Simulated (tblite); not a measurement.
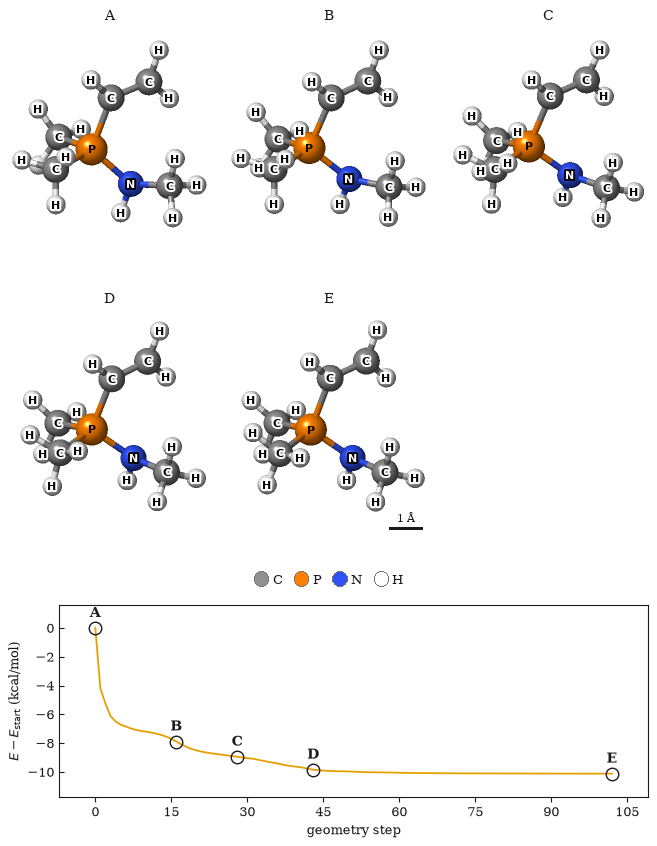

Frames of a relaxation of C5H13NP (charge +1), marked on the history of the run. Style: ball-and-stick. Shown face on.

Level of theory: tblite 0.8.0, GFN2-xTB geometry optimisation, gas phase. 

Q: What happens along the run?

A: The atom that moves furthest after the best rigid fit is an H atom (0.73 Å). Largest moves by element: H 0.73 Å, N 0.29 Å, C 0.22 Å, P 0.10 Å. Among the contacts that change: N–P 1.696 → 1.649 Å, C–N 1.421 → 1.463 Å, C–H 1.118 → 1.089 Å, C–H 1.106 → 1.078 Å. Bond angles that change, for instance: N–C–H 115.5° → 108.9°, C–P–N 114.2° → 107.9°, C–P–C 104.6° → 110.7°. Among other motions, groups turn about C–P by about 35°, N–P by about 25°, C–N by about 25°. Over 102 geometry steps the energy falls by 10.1 kcal/mol. The run took 0.73 s on 1 thread of Arm Neoverse V1, on a shared host. From step 0 to 16: an H atom moves most (0.29 Å), energy −7.88 kcal/mol. From step 16 to 28: an H atom moves most (0.31 Å), energy −1.06 kcal/mol. From step 28 to 43: an H atom moves most (0.32 Å), energy −0.90 kcal/mol. From step 43 to 102: an H atom moves most (0.23 Å), energy −0.28 kcal/mol.

```
step  E − E(0), kcal/mol
   0                0.00
   1               -4.21
   2               -5.25
   3               -6.12
   4               -6.49
   5               -6.71
   6               -6.84
   7               -6.97
   8               -7.07
   9               -7.14
  10               -7.20
  15               -7.70
  20               -8.51
  25               -8.80
  29               -9.00
  34               -9.29
  39               -9.61
  44               -9.88
  49               -9.96
  54              -10.01
  58              -10.04
  63              -10.07
  68              -10.09
  73              -10.10
  78              -10.10
  83              -10.10
  87              -10.11
  92              -10.11
  97              -10.12
 102              -10.12
```
